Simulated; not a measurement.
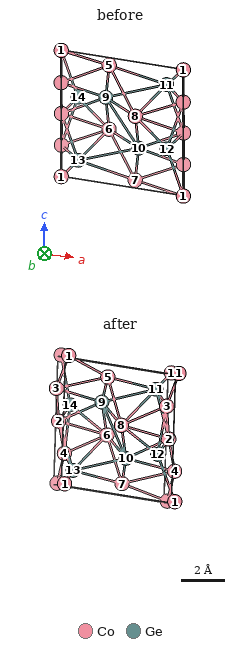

The structure of crystalline Co4Ge3 (a generated structure, set up in P1) (coarse preliminary run) before (top) and after (bottom) a relaxation, at one scale.

A ball-and-stick model of the cell of the calculation, seen along the b axis.

Case: 2 of 8 Ge atoms taken out at random.

The calculation used DFT PBE, scalar-relativistic, plane waves, PAW. Set-up: plane-wave cutoff 420 eV; k-point mesh 2 × 2 × 2; occupations gaussian; smearing width 0.1 eV; mesh shifted by (0.5, 0.5, 0.5); collinear spin; cell and atoms relaxed; force threshold 0.04 eV/Å; at most 50 steps.

### Summarise the run.

After 12 accepted moves (14 points after the start) the energy has fallen by 92.5 meV per atom. Largest force component: 0.75 eV/Å at the start, 0.014 eV/Å at the end. The pressure goes from −2.90 to 0.08 GPa. The line search rejected the trial step at point 6 of the run. At 1 point the geometry stayed and the basis and grid were re-selected for the new cell (energy shift of less than 0.05 meV per atom at most each time). Co4 moves most relative to the cell: 0.38 Å roughly along [3 2 0]. Largest moves by element: Co 0.38 Å, Ge 0.33 Å. The drawn cell changes as follows: a 6.153 → 5.763 Å (−6.3 %), b 6.198 → 6.434 Å (+3.8 %), c 6.198 → 6.303 Å (+1.7 %), β 93.6° → 90.5°, γ 107.9° → 116.6°; the volume changes by −6.9 %. Among the contacts that change: Co6–Ge12 3.125 → 2.462 Å, Co8–Ge14 3.114 → 2.491 Å, Co5–Ge11 3.088 → 2.473 Å, Co7–Ge13 3.089 → 2.509 Å. New bonds form, among them: Co6–Ge12 (3.13 → 2.46 Å). The space group stays P1 (No. 1).

Limits of the set-up: the k-point mesh is coarse for a cell with partly filled bands.

Cost: the PBE cell relaxation behind this (14 atoms in its input) took 7.8 min of wall time on 4 threads of Arm Neoverse V2, with a peak memory of 0.97 GiB. Command: `dft run input.yaml --threads 4 --pin off --max-ram 9216MiB --backend cpu --events-out ev --progress --plain --runs-dir out`. The host was shared, so the time is rough. The program was a development build.
